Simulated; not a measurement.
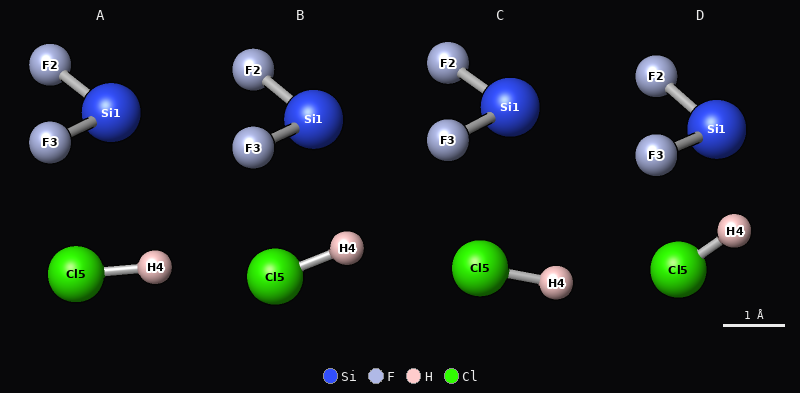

4 geometries from one relaxation of SiHClF₂ (started from a transition state, displaced along its imaginary mode), in shuffled order. Style: ball-and-stick. Shown from a free direction.

Level of theory: RKS PBE0-D4/def2-TZVP. Settings: force threshold 0.005 eV/Å; at most 200 steps.

### Put them in the order of the run, from the start to the converged end.

D, B, A, C. They are steps 0, 2, 4, 14, at +0.648 eV, +0.098 eV, +0.031 eV relative to the last. The largest move after the best rigid fit is that of H4, 1.06 Å. By element the largest moves are H 1.06 Å, Si 0.44 Å, F 0.31 Å, Cl 0.04 Å. Near-neighbour distances that change, for instance: Si1–H4 1.968 → 3.448 Å, Si1–Cl5 2.764 → 3.128 Å, H4–Cl5 1.182 → 1.281 Å, Si1–F3 1.626 → 1.605 Å. Over 11 accepted moves (14 points after the start) the energy falls by 0.648 eV. Largest force component: 3.8 eV/Å at the start, 0.00029 eV/Å at the end. The line search rejected the trial steps at points 7, 9, 11 of the run, counted from 0. The forces were under the threshold at step 12 (counted from 0), but the run went on from there. Cost: 34 s on 2 threads of Arm Neoverse V2 (shared host).
